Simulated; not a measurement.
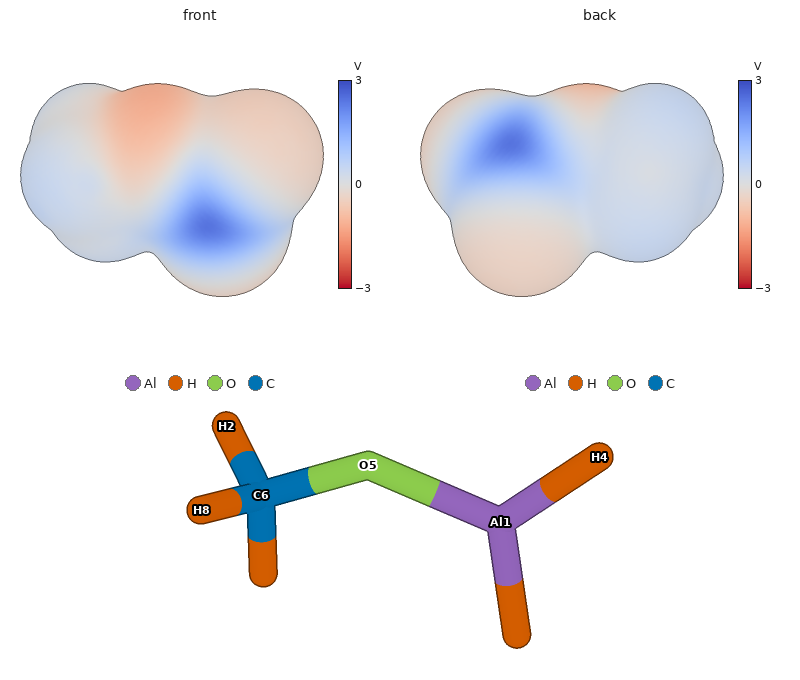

Figure. CH5AlO. The electrostatic potential painted on the density surface at 0.001 e/bohr³, seen from the front and from behind; red is negative and blue positive. The bare structure is drawn below in the same view.

The product side of a reaction path; geometry: PBE0-D4/def2-TZVP.

These are results of RKS PBE0-D4/def2-TZVPP, not measurements.

Input

```
crystal:
  periodic: [false, false, false]
  atoms:
    - {symbol: Al, position_ang: [-1.076897, 0.645397, -0.961397]}
    - {symbol: H, position_ang: [0.521466, -1.171418, 1.610757]}
    - {symbol: H, position_ang: [-0.632574, -0.131863, -2.269787]}
    - {symbol: H, position_ang: [-2.255216, 1.690532, -0.886078]}
    - {symbol: O, position_ang: [-0.244778, 0.354160, 0.475759]}
    - {symbol: C, position_ang: [0.827474, -0.469361, 0.828121]}
    - {symbol: H, position_ang: [1.209212, -1.051616, -0.020627]}
    - {symbol: H, position_ang: [1.651312, 0.134170, 1.223152]}
basis:
  gaussian: {orbitals: def2-TZVPP}
hamiltonian: {xc: pbe0, dispersion: d4}
output: {orbitals: {seedname: orbitals}}
```

Run with:

```sh
dft run in.yaml --threads 2 --pin off --events-out ev --progress --plain --max-ram 4352MiB
```

> Where is the surface potential most negative and most positive?

The most negative region (about −1.1 V, or −25 kcal/mol for a unit charge) lies over O5, the most positive (about +2.4 V, or +55 kcal/mol for a unit charge) over Al1. O5 is a likely acceptor of a hydrogen bond.

The PBE0-D4/def2-TZVPP run behind this (8 atoms in its input) took 2.2 s of wall time on 2 threads of Arm Neoverse V1. The host was shared with other jobs. The program was a development build.
